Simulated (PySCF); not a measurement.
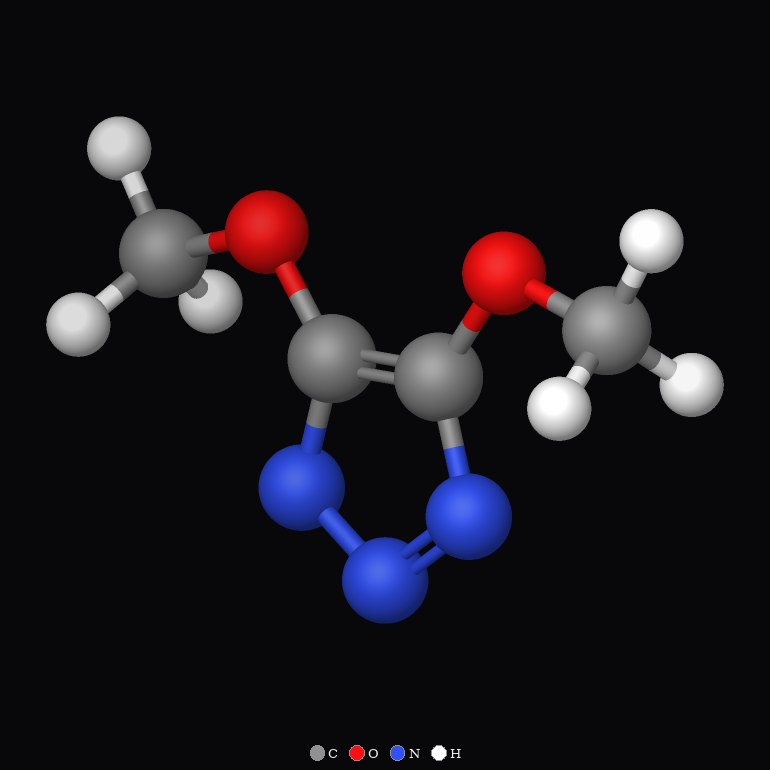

State: charge −1, singlet. Computed geometry: GFN2-xTB optimisation. No frequency run is at hand to confirm it as a minimum. Level of theory: ωB97X-D/def2-SVPD, gas phase (PySCF 2.14.0).

What does the calculation give?

The species is C₄H₆N₃O₂⁻ (`COc1nn[n-]c1OC`).
- HOMO energy (Kohn–Sham orbital): −2.71 eV
- mean static polarisability: 82.8 bohr³

The TDDFT wB97X-D/def2-SVPD run behind this (15 atoms in its input) took 67 s (wall time) on one thread (processor not recorded).
